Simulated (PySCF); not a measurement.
Run report: C7H10Si, saddle-point search

C7H10Si, computed with PBE0-D3(BJ)/def2-SVP saddle search from the GFN2-xTB point and Hessian, gas phase (PySCF 2.14.0).

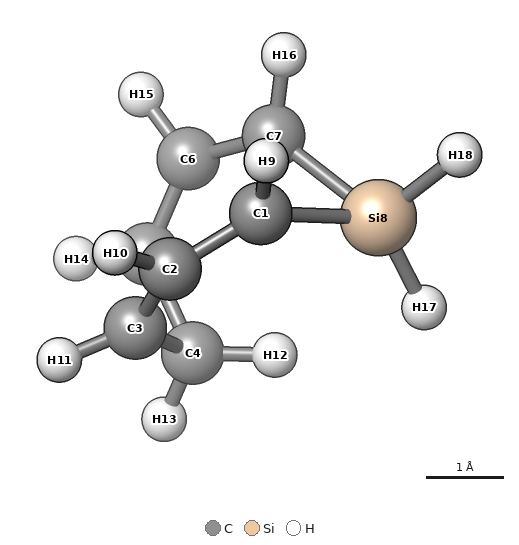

*The starting structure (ball-and-stick view, seen at a tilt; atoms are numbered from 1 in the order of the input).*

Bond lengths as drawn: C–C 1.38 to 1.49 Å, C–H 1.08 to 1.09 Å, C–Si 1.87 Å and H–Si 1.46 Å.

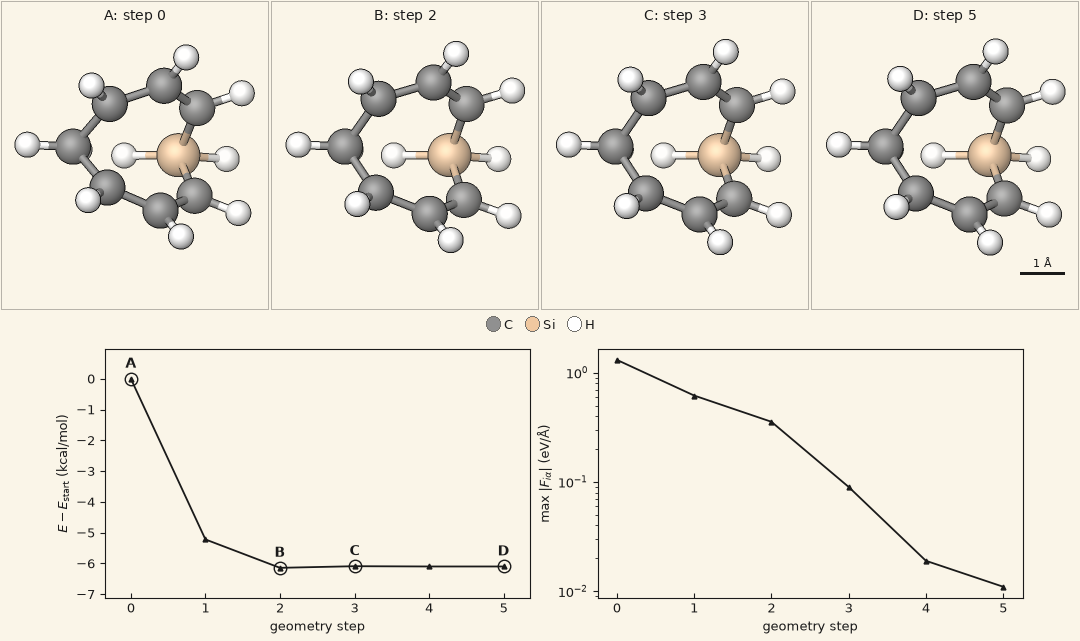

*Frames of the saddle-point search (ball-and-stick view, seen at a tilt) above the curves, on which the letters mark them (steps are counted from 0).*

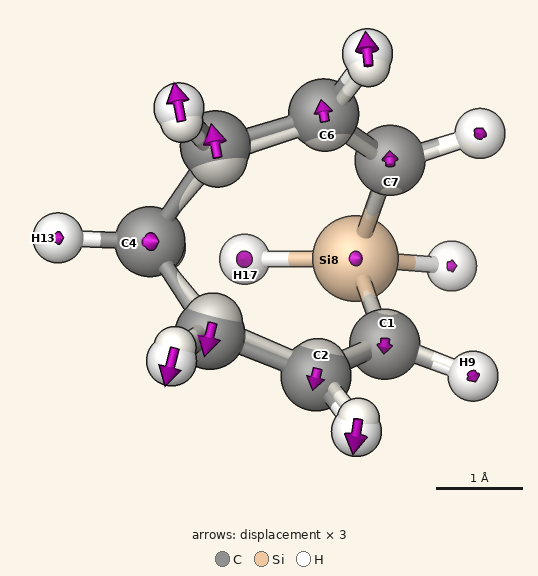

*Start (faint) and end (solid) with the displacements as pink arrows, magnified 3 times (ball-and-stick view, seen at a tilt). The two geometries are laid on each other by the best rigid fit.*

The largest moves after the best rigid fit, 0.16 Å, are those of H11 and H14. By element the largest moves are H 0.16 Å, C 0.14 Å, Si 0.06 Å. Among the contacts that change: C1–Si8 1.871 → 1.839 Å, Si8–H17 1.459 → 1.488 Å, C1–C2 1.392 → 1.419 Å, C4–H12 1.078 → 1.098 Å. Among the angles that change: C3–C4–C5 81.2° → 95.3°, C1–Si8–C7 65.8° → 71.7°, H12–C4–H13 111.4° → 107.8°. Over 5 geometry steps the energy falls by 6.10 kcal/mol. The largest force component goes from 1.3 to 0.011 eV/Å. (Atoms are counted from 1 in the order of the input.)

The input and output of the run follow.

The input
```
{"job": {"xc": "PBE0", "basis": "def2-SVP", "kind": "refine"}, "charge": 0, "multiplicity": 1}
C      0.841897    -1.234778     0.465889
C     -0.527270    -1.347224     0.690501
C     -1.521060    -0.632514     0.060125
C     -1.340665     0.297976    -1.084657
C     -1.074783     1.249603     0.025560
C      0.139235     1.463655     0.638867
C      1.310360     0.740898     0.429580
Si     1.826838    -0.450031    -0.917223
H      1.454468    -1.747198     1.200773
H     -0.831345    -1.904713     1.570309
H     -2.533667    -0.755113     0.419407
H     -0.510700     0.089149    -1.739824
H     -2.246782     0.502520    -1.646169
H     -1.921630     1.826066     0.372007
H      0.125011     2.128525     1.496222
H      2.093803     0.949071     1.151209
H      1.469719    -0.391349    -2.330051
H      3.246570    -0.784545    -0.802525
```

The first line tells a small driver script what to run in PySCF; the rest is the geometry in Å.

Launched with:
```bash
OMP_NUM_THREADS=1 python <driver script> task.json out
```

The program's output
```
step      E/eV     max force
  0    -15276.98257   1.4031
  1    -15277.20889   0.7262
  2    -15277.24889   0.3785
  3    -15277.24660   0.0907
  4    -15277.24699   0.0236
  5    -15277.24699   0.0126
```

Trajectory as extended XYZ (Å, eV, eV/Å), 6 frames, from step=0 to step=5
```
18
Properties=species:S:1:pos:R:3:forces:R:3 step=0 energy=-15276.98257
C     0.8419   -1.2348    0.4659    0.3560  -0.2820  -0.7060
C    -0.5273   -1.3472    0.6905   -0.2900  -0.2760  -0.1270
C    -1.5211   -0.6325    0.0601   -0.1470  -0.4300  -0.4190
C    -1.3407    0.2980   -1.0847   -0.0650   0.0310   0.8570
C    -1.0748    1.2496    0.0256    0.0580   0.4350  -0.4350
C     0.1392    1.4637    0.6389   -0.1370   0.3720  -0.1390
C     1.3104    0.7409    0.4296    0.4360   0.0670  -0.7130
Si    1.8268   -0.4500   -0.9172   -0.4880   0.1400   1.3080
H     1.4545   -1.7472    1.2008    0.3600  -0.1760   0.2060
H    -0.8313   -1.9047    1.5703   -0.1060  -0.1210   0.3360
H    -2.5337   -0.7551    0.4194   -0.4050  -0.0320   0.1600
H    -0.5107    0.0891   -1.7398    0.4680  -0.1180  -0.4030
H    -2.2468    0.5025   -1.6462   -0.2470   0.0550  -0.2080
H    -1.9216    1.8261    0.3720   -0.3460   0.2160   0.1550
H     0.1250    2.1285    1.4962   -0.0370   0.1680   0.3310
H     2.0938    0.9491    1.1512    0.4030   0.0030   0.2030
H     1.4697   -0.3913   -2.3301   -0.3050   0.0640  -0.4780
H     3.2466   -0.7845   -0.8025    0.4900  -0.1150   0.0740
18
Properties=species:S:1:pos:R:3:forces:R:3 step=1 energy=-15277.20889
C     0.8304   -1.3267    0.4282    0.2890  -0.0750  -0.3260
C    -0.5385   -1.3768    0.6903   -0.1210  -0.4000  -0.0420
C    -1.5415   -0.7115    0.0247   -0.1060   0.3430  -0.0920
C    -1.3332    0.2967   -1.0547   -0.0290   0.0100   0.1950
C    -1.0578    1.3281   -0.0129   -0.2510  -0.2620  -0.0810
C     0.1425    1.4951    0.6375    0.0720   0.4100  -0.0580
C     1.3409    0.8267    0.3888    0.2880  -0.0720  -0.3250
Si    1.8156   -0.4466   -0.8779   -0.3700   0.0990   0.6170
H     1.4593   -1.7995    1.1851    0.1420  -0.1340   0.0850
H    -0.8388   -1.8961    1.6027   -0.0470  -0.1070   0.0880
H    -2.5536   -0.7767    0.4216   -0.1540  -0.0920   0.0540
H    -0.5002    0.0868   -1.7244    0.1680  -0.0430  -0.1770
H    -2.2322    0.4991   -1.6442   -0.0450   0.0090  -0.0800
H    -1.9296    1.8546    0.3729   -0.0970   0.1530   0.0500
H     0.1148    2.1254    1.5288    0.0060   0.1190   0.0840
H     2.1213    0.9928    1.1340    0.1880   0.0580   0.0810
H     1.4479   -0.3859   -2.3084   -0.1380   0.0300  -0.1570
H     3.2526   -0.7854   -0.7920    0.2050  -0.0480   0.0850
18
Properties=species:S:1:pos:R:3:forces:R:3 step=2 energy=-15277.24889
C     0.8348   -1.3306    0.4308    0.0270  -0.0840  -0.1000
C    -0.5491   -1.4192    0.6734    0.0620  -0.1520   0.0560
C    -1.5550   -0.7477    0.0251    0.0180   0.3550  -0.1300
C    -1.3383    0.2986   -1.0226   -0.0260   0.0070   0.0720
C    -1.0538    1.3665   -0.0136   -0.1450  -0.3290  -0.1160
C     0.1518    1.5373    0.6190    0.1240   0.1090   0.0520
C     1.3466    0.8286    0.3910    0.0620   0.0590  -0.1030
Si    1.8095   -0.4449   -0.8604   -0.0790   0.0230   0.2160
H     1.4662   -1.8152    1.1844    0.0330  -0.0440   0.0000
H    -0.8455   -1.9864    1.5602   -0.0340  -0.0660   0.0460
H    -2.5708   -0.8391    0.4137   -0.0810  -0.0610   0.0140
H    -0.5063    0.0889   -1.7049    0.0150  -0.0040  -0.0120
H    -2.2334    0.4998   -1.6242    0.0020  -0.0010  -0.0050
H    -1.9174    1.9174    0.3633   -0.0450   0.0910   0.0110
H     0.1488    2.2075    1.4833   -0.0010   0.0750   0.0430
H     2.1347    1.0040    1.1324    0.0490   0.0250  -0.0010
H     1.4226   -0.3795   -2.2932   -0.0250   0.0050  -0.0420
H     3.2545   -0.7860   -0.7577    0.0410  -0.0090   0.0000
18
Properties=species:S:1:pos:R:3:forces:R:3 step=3 energy=-15277.24660
C     0.8392   -1.3055    0.4434   -0.0300  -0.0520   0.0310
C    -0.5543   -1.4321    0.6723    0.0380  -0.0350   0.0160
C    -1.5591   -0.7623    0.0252   -0.0110   0.0900  -0.0010
C    -1.3417    0.3000   -1.0051   -0.0090   0.0020   0.0350
C    -1.0511    1.3814   -0.0136   -0.0500  -0.0750   0.0030
C     0.1530    1.5510    0.6178    0.0490   0.0150   0.0150
C     1.3394    0.8047    0.4042   -0.0070   0.0620   0.0280
Si    1.8121   -0.4456   -0.8591   -0.0140   0.0030  -0.0310
H     1.4745   -1.7958    1.1921    0.0000   0.0000  -0.0100
H    -0.8504   -2.0350    1.5396    0.0160   0.0240  -0.0350
H    -2.5814   -0.8847    0.3965    0.0100  -0.0190  -0.0230
H    -0.5119    0.0910   -1.6930   -0.0110   0.0020   0.0120
H    -2.2372    0.5013   -1.6069    0.0070  -0.0020  -0.0010
H    -1.9066    1.9621    0.3452    0.0160   0.0120  -0.0230
H     0.1664    2.2521    1.4613    0.0030  -0.0290  -0.0340
H     2.1337    0.9834    1.1403    0.0000   0.0000  -0.0100
H     1.4153   -0.3796   -2.2922   -0.0060   0.0030   0.0110
H     3.2602   -0.7863   -0.7680   -0.0010   0.0000   0.0190
18
Properties=species:S:1:pos:R:3:forces:R:3 step=4 energy=-15277.24699
C     0.8412   -1.2973    0.4482   -0.0190   0.0140  -0.0010
C    -0.5538   -1.4340    0.6717   -0.0040   0.0110   0.0060
C    -1.5600   -0.7654    0.0272    0.0020  -0.0170   0.0010
C    -1.3442    0.3004   -0.9982   -0.0090   0.0030   0.0140
C    -1.0505    1.3846   -0.0120    0.0090   0.0130  -0.0010
C     0.1542    1.5526    0.6168   -0.0080  -0.0080   0.0050
C     1.3374    0.7967    0.4091   -0.0170  -0.0060   0.0030
Si    1.8101   -0.4452   -0.8626    0.0190  -0.0030   0.0090
H     1.4787   -1.7876    1.1945    0.0010  -0.0010  -0.0010
H    -0.8479   -2.0451    1.5325    0.0040   0.0020  -0.0060
H    -2.5842   -0.9060    0.3862    0.0110   0.0060  -0.0030
H    -0.5158    0.0916   -1.6876   -0.0010   0.0010  -0.0010
H    -2.2397    0.5017   -1.5997    0.0010   0.0000  -0.0020
H    -1.8998    1.9819    0.3339    0.0060  -0.0100  -0.0030
H     0.1730    2.2601    1.4535    0.0020  -0.0040  -0.0060
H     2.1337    0.9746    1.1426    0.0000   0.0010   0.0000
H     1.4108   -0.3757   -2.2938    0.0000  -0.0030  -0.0020
H     3.2570   -0.7877   -0.7624    0.0020   0.0020  -0.0110
18
Properties=species:S:1:pos:R:3:forces:R:3 step=5 energy=-15277.24699
C     0.8406   -1.2985    0.4481    0.0100   0.0020   0.0030
C    -0.5539   -1.4336    0.6716   -0.0050   0.0030  -0.0020
C    -1.5598   -0.7644    0.0270    0.0010  -0.0110  -0.0010
C    -1.3446    0.3010   -0.9987    0.0030  -0.0020   0.0020
C    -1.0508    1.3838   -0.0117    0.0060   0.0110   0.0010
C     0.1540    1.5522    0.6172   -0.0070  -0.0010  -0.0010
C     1.3375    0.7980    0.4091    0.0010  -0.0040  -0.0010
Si    1.8119   -0.4456   -0.8606   -0.0090   0.0000  -0.0080
H     1.4775   -1.7898    1.1944   -0.0020   0.0000   0.0020
H    -0.8484   -2.0453    1.5316    0.0010   0.0040  -0.0010
H    -2.5836   -0.9040    0.3865    0.0010   0.0030   0.0010
H    -0.5162    0.0925   -1.6884   -0.0010   0.0000   0.0010
H    -2.2402    0.5023   -1.6000   -0.0010   0.0000   0.0000
H    -1.9001    1.9799    0.3348   -0.0010  -0.0030   0.0010
H     0.1728    2.2600    1.4533   -0.0010  -0.0040   0.0000
H     2.1337    0.9768    1.1426   -0.0010   0.0000   0.0010
H     1.4098   -0.3799   -2.2914    0.0040   0.0030   0.0010
H     3.2598   -0.7853   -0.7654   -0.0010  -0.0020   0.0020
```

Key numbers

```tsv
quantity	value
outcome	converged
total energy	−561.428476 hartree
hardware	1 CPU thread, shared host
wall time	2 min
peak memory	0.66 GiB
```

Hardware: one thread of Arm Neoverse V1. The machine was shared with other jobs.
